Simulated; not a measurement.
A series of calculations on Ge₂H₅F

## 1. Relaxation

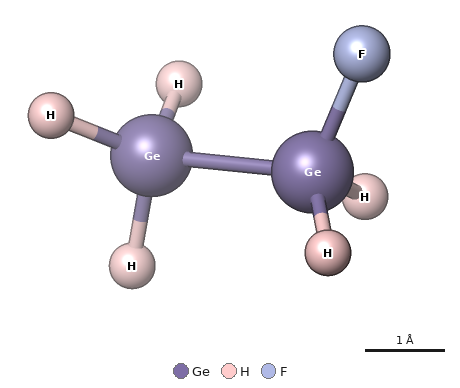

This is the input geometry for a relaxation of Ge2H5F. A ball-and-stick model, seen at a tilt.

The run was meant to prepare an end point of a later path (reaction) calculation, from a guessed geometry; whether the relaxed structure still is that end point isn't judged here.

Method: RKS B3LYP/def2-SVP.

Input file:
```yaml
crystal:
  periodic: [false, false, false]
  atoms:
    - { symbol: Ge, position_ang: [0.272848, 0.072114, 0.041123] }
    - { symbol: Ge, position_ang: [1.037491, -0.024703, 2.30887] }
    - { symbol: H, position_ang: [0.062138, -0.30533, 3.472768] }
    - { symbol: H, position_ang: [2.143057, -1.101573, 2.292042] }
    - { symbol: H, position_ang: [1.73824, 1.330906, 2.534309] }
    - { symbol: H, position_ang: [1.755022, 0.155352, -0.372268] }
    - { symbol: H, position_ang: [-0.647489, 1.190255, -0.473914] }
    - { symbol: F, position_ang: [-0.425108, -1.42312, -0.56043] }
basis:
  gaussian: { orbitals: def2-SVP }
hamiltonian:
  xc: b3lyp
relax:
  f_tol: 0.03
  max_steps: 50
```

Launched with:
```bash
dft run input.yaml --threads 2 --pin off --max-ram 3072MiB --backend cpu --events-out ev --progress --plain --runs-dir out
```

> Where does the relaxation end?

Over 5 accepted moves (6 points after the start) the energy falls by 6.70 kcal/mol. The largest force component goes from 0.88 to 0.004 eV/Å. The line search rejected the trial step at point 4 of the run, counted from 0. The atom that moves furthest after the best rigid fit is H6 (0.63 Å). Largest moves by element: H 0.63 Å, F 0.21 Å, Ge 0.16 Å. Among the contacts that change: Ge1–Ge2 2.395 → 2.443 Å, Ge1–H7 1.537 → 1.545 Å. Among the angles between lasting bonds that change: Ge2–Ge1–H6 87.1° → 113.6°, Ge1–Ge2–H3 121.3° → 110.0°, Ge2–Ge1–H7 122.5° → 113.8°. Cost: 18 s on 2 threads of Arm Neoverse V2, on a shared host, peak memory 0.24 GiB.

Final geometry:

```xyz
8

Ge    0.4225    0.0903    0.0032
Ge    1.1121   -0.0220    2.3441
H    -0.1133   -0.2697    3.2445
H     2.1290   -1.1630    2.5389
H     1.7721    1.3137    2.7486
H     1.6028    0.2220   -0.9849
H    -0.6444    1.1712   -0.2809
F    -0.3446   -1.4485   -0.3710
```

After the run, drawn alike:

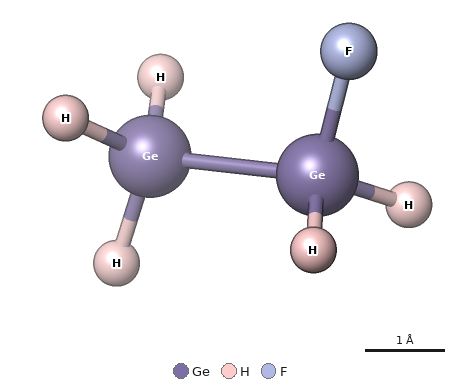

## 2. Relaxation

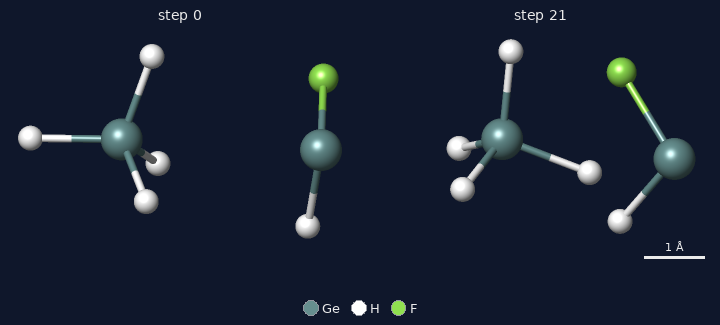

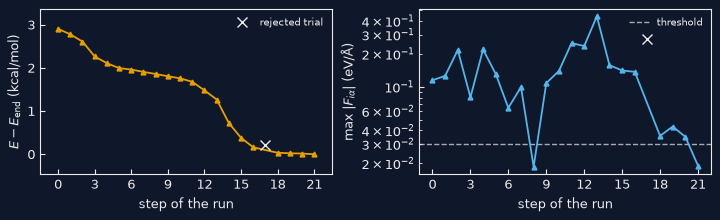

First and last geometry of a relaxation of Ge2H5F, with the history of the run. A ball-and-stick model, seen at a tilt.

The run was meant to prepare an end point of a later path (reaction) calculation, from a guessed geometry; whether the relaxed structure still is that end point isn't judged here.

These are results of RKS B3LYP/def2-SVP, not measurements. Set-up: no spin polarisation; force threshold 0.03 eV/Å; at most 50 steps.

Question: Read the history and describe the run.

Answer: It converged. The energy falls by 2.91 kcal/mol in 20 accepted moves (21 points after the start). The largest force component goes from 0.12 to 0.019 eV/Å. The line search rejected the trial step at point 17 of the run, counted from 0. The forces were under the threshold at step 8 (counted from 0), but the run went on from there. An H atom moves most after the best rigid fit: 1.73 Å. By element the largest moves are H 1.73 Å, F 1.12 Å, Ge 0.40 Å. Some distances before and after: Ge–H 2.745 → 2.116 Å, Ge–Ge 3.603 → 3.365 Å, Ge–H 1.550 → 1.578 Å, F–Ge 1.767 → 1.786 Å. Among the angles between lasting bonds that change: H–Ge–H 109.9° → 106.0°, H–Ge–H 108.8° → 105.6°, H–Ge–H 110.1° → 112.5°. Cost: 50 s on 2 threads of Arm Neoverse V2, on a shared host, peak memory 0.23 GiB.

```json
{"step": "0", "E − E(0), kcal/mol": "0.00", "largest force component, eV/Å": "0.1152", "note": ""}
{"step": "1", "E − E(0), kcal/mol": "-0.13", "largest force component, eV/Å": "0.1262", "note": ""}
{"step": "2", "E − E(0), kcal/mol": "-0.30", "largest force component, eV/Å": "0.2177", "note": ""}
{"step": "3", "E − E(0), kcal/mol": "-0.64", "largest force component, eV/Å": "0.0804", "note": ""}
{"step": "4", "E − E(0), kcal/mol": "-0.80", "largest force component, eV/Å": "0.2202", "note": ""}
{"step": "5", "E − E(0), kcal/mol": "-0.91", "largest force component, eV/Å": "0.1317", "note": ""}
{"step": "6", "E − E(0), kcal/mol": "-0.94", "largest force component, eV/Å": "0.0643", "note": ""}
{"step": "7", "E − E(0), kcal/mol": "-1.00", "largest force component, eV/Å": "0.0996", "note": ""}
{"step": "8", "E − E(0), kcal/mol": "-1.05", "largest force component, eV/Å": "0.0186", "note": ""}
{"step": "9", "E − E(0), kcal/mol": "-1.10", "largest force component, eV/Å": "0.1083", "note": ""}
{"step": "10", "E − E(0), kcal/mol": "-1.15", "largest force component, eV/Å": "0.1400", "note": ""}
{"step": "11", "E − E(0), kcal/mol": "-1.23", "largest force component, eV/Å": "0.2517", "note": ""}
{"step": "12", "E − E(0), kcal/mol": "-1.43", "largest force component, eV/Å": "0.2365", "note": ""}
{"step": "13", "E − E(0), kcal/mol": "-1.64", "largest force component, eV/Å": "0.4427", "note": ""}
{"step": "14", "E − E(0), kcal/mol": "-2.19", "largest force component, eV/Å": "0.1579", "note": ""}
{"step": "15", "E − E(0), kcal/mol": "-2.53", "largest force component, eV/Å": "0.1413", "note": ""}
{"step": "16", "E − E(0), kcal/mol": "-2.75", "largest force component, eV/Å": "0.1374", "note": ""}
{"step": "17", "E − E(0), kcal/mol": "-2.69", "largest force component, eV/Å": "0.2741", "note": "rejected"}
{"step": "18", "E − E(0), kcal/mol": "-2.87", "largest force component, eV/Å": "0.0357", "note": ""}
{"step": "19", "E − E(0), kcal/mol": "-2.88", "largest force component, eV/Å": "0.0434", "note": ""}
{"step": "20", "E − E(0), kcal/mol": "-2.89", "largest force component, eV/Å": "0.0350", "note": ""}
{"step": "21", "E − E(0), kcal/mol": "-2.91", "largest force component, eV/Å": "0.0191", "note": ""}
```

Limits of the set-up: the start holds two separate molecules, 2.7 Å apart at their closest, whose relative position is a soft coordinate and is computed without a dispersion correction.

## 3. Path

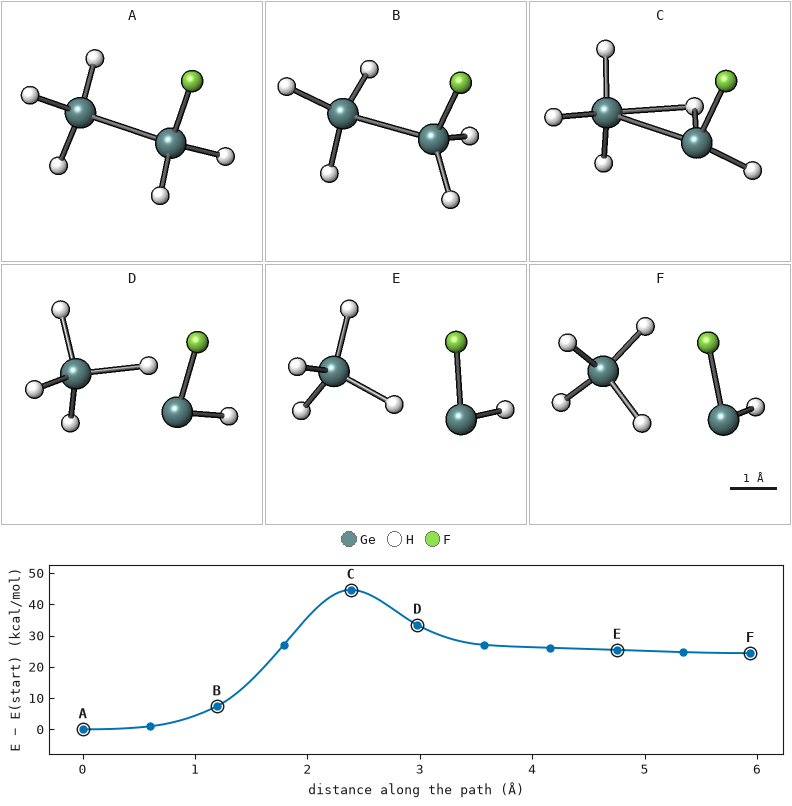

NEB run on Ge2H5F. Images are numbered from 0 (start) to 10 (end). Frames A to F are images 0, 2, 4, 5, 8, 10. A ball-and-stick model, seen at a tilt.

These are results of RKS B3LYP/def2-SVP, not measurements. Settings: 9 movable images; climbing image; force threshold 0.03 eV/Å; iteration limit 60; starting path through a guess of the saddle point.

### What happens along the path, and what is the barrier?

Forward barrier 44.6 kcal/mol, backward barrier 20.2 kcal/mol, with image 4 at the top; the reaction energy is +24.4 kcal/mol. Breaking: Ge–Ge (2.44 → 3.36 Å), Ge–H (1.54 → 2.12 Å). Forming: Ge–H (3.37 → 1.58 Å). The band converged in 18 iterations. The largest component of the band force went from 49 to 0.019 eV/Å. The climbing image converged on the top of the path. Its vibrational analysis gives one imaginary mode (537i cm⁻¹), as a transition state must have.

The run took 6.3 min on 2 threads of Arm Neoverse V2, on a shared host, peak memory 0.26 GiB.
